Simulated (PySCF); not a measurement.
Frequency calculation of GaBH$_{6}$

GaBH$_{6}$, computed with PBE0-D3(BJ)/def2-TZVPD harmonic vibrations by differences of gradients, gas phase (PySCF 2.14.0).

The geometry comes from this level: PBE0-D3(BJ)/def2-TZVPD.

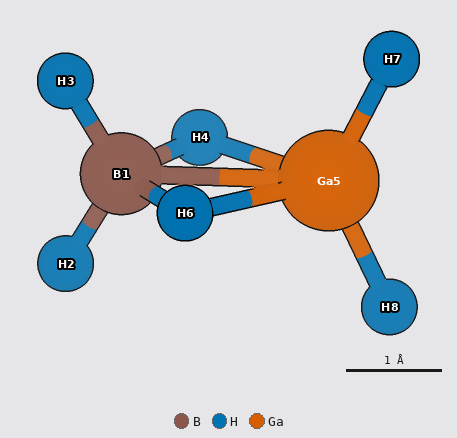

Figure 1. The structure (ball-and-stick view, seen at a tilt; atoms are numbered from 1 in the order of the input). Sticks mark near contacts.

## Input file
```
{"job": {"kind": "irdft", "xc": "PBE0", "basis": "def2-TZVPD", "disp": "d3bj", "grid": 3}, "charge": 0, "multiplicity": 1, "parts": [{"atoms": "0-3", "charge": 0, "multiplicity": 1}, {"atoms": "4-7", "charge": 0, "multiplicity": 1}]}
B     -0.752610    -0.137772     1.250246
H     -1.794139    -0.644473     0.954829
H     -0.702544     1.005143     1.596820
H      0.019405    -0.244072     0.223739
Ga     1.078865    -1.331475     1.150897
H     -0.260186    -0.835584     2.212796
H      2.375895    -0.580128     1.557988
H      0.871524    -2.802171     0.696841
```

The first line tells a small driver script what to run in PySCF; the rest is the geometry in Å.

Run on 1 CPU thread, shared host.

Launch command:
```bash
OMP_NUM_THREADS=1 python <driver script> task.json out
```

## Log
```
coarse grid: 27432 points
cycle   1  E = -1952.9265853275  dE = -5.699e-01  |g| = 7.736e-01  |ddm| = 2.109e+00
cycle   2  E = -1952.8878218138  dE =  3.876e-02  |g| = 1.034e+00  |ddm| = 1.508e+00
cycle   3  E = -1952.9941195513  dE = -1.063e-01  |g| = 3.056e-02  |ddm| = 9.106e-01
cycle   4  E = -1952.9943206899  dE = -2.011e-04  |g| = 1.651e-02  |ddm| = 4.782e-02
cycle   5  E = -1952.9944111716  dE = -9.048e-05  |g| = 1.648e-03  |ddm| = 1.984e-02
cycle   6  E = -1952.9944121873  dE = -1.016e-06  |g| = 3.704e-04  |ddm| = 2.819e-03
final grid: 93800 points
cycle   7  E = -1952.9944078160  dE = -3.592e-08  |g| = 3.855e-04  |ddm| = 4.167e-03
cycle   8  E = -1952.9944078125  dE =  3.543e-09  |g| = 5.233e-04  |ddm| = 9.978e-04
cycle   9  E = -1952.9944078407  dE = -2.825e-08  |g| = 4.325e-05  |ddm| = 4.939e-04
cycle  10  E = -1952.9944078412  dE = -4.902e-10  |g| = 4.866e-06  |ddm| = 6.588e-05
```

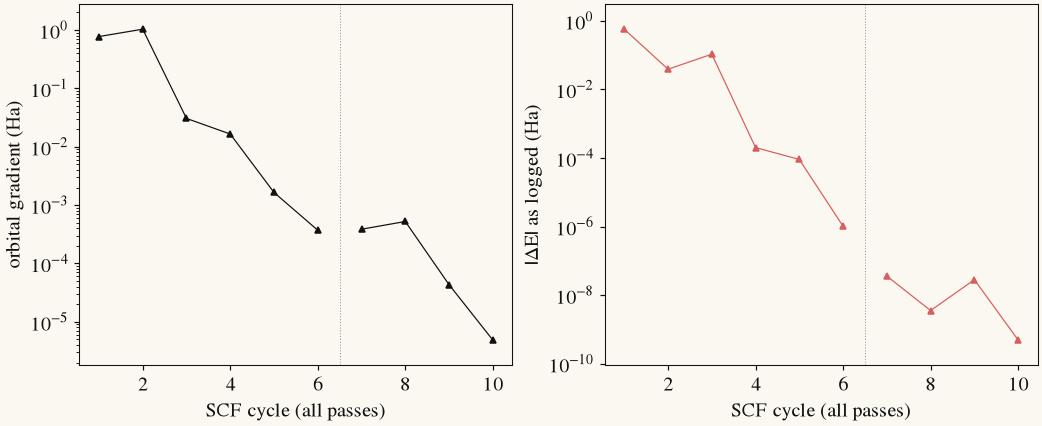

Figure 2. Convergence of the self-consistent field: orbital gradient and size of the energy change against the SCF cycle. The dotted line marks the change from a coarse to the final integration grid. The first 6 cycles use a coarse grid, the final grid takes over at cycle 7, and the field converges after 10 cycles in all.

```
converged SCF energy = -1952.9944078412

mode    cm-1     km/mol
  1     197.8      7.18
  2     453.2      0.05
  3     481.9     66.52
  4     541.4     36.70
  5     563.2     65.63
  6     721.3    137.86
  7     802.8     17.53
  8     927.2      0.39
  9    1083.4      0.01
 10    1132.7     58.71
 11    1405.6     11.70
 12    1499.8    217.85
 13    2022.5    200.17
 14    2027.9     71.71
 15    2041.1    174.50
 16    2049.6    109.59
 17    2574.2     66.70
 18    2662.8     78.75
```

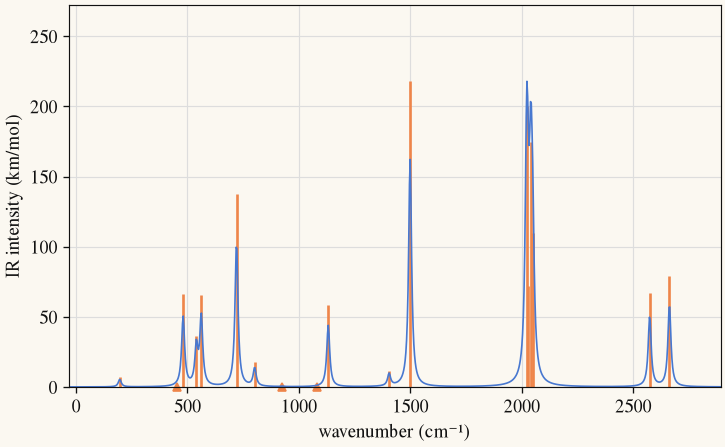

Figure 3. Harmonic infrared spectrum, unscaled: sticks (degenerate modes added up, dark ones marked on the axis) with a Lorentzian envelope of 16 cm⁻¹ full width, scaled to the tallest stick. 18 modes from 198 to 2663 cm⁻¹, none imaginary. The strongest line is at 1500 cm⁻¹ (218 km/mol).

## Results in brief

| quantity | value |
| --- | --- |
| outcome | converged |
| total energy | −1952.994408 hartree |
| wall time | 11 min |
| peak memory | 0.8 GiB |

Hardware used: one thread of Arm Neoverse N1. The machine was shared with other jobs.
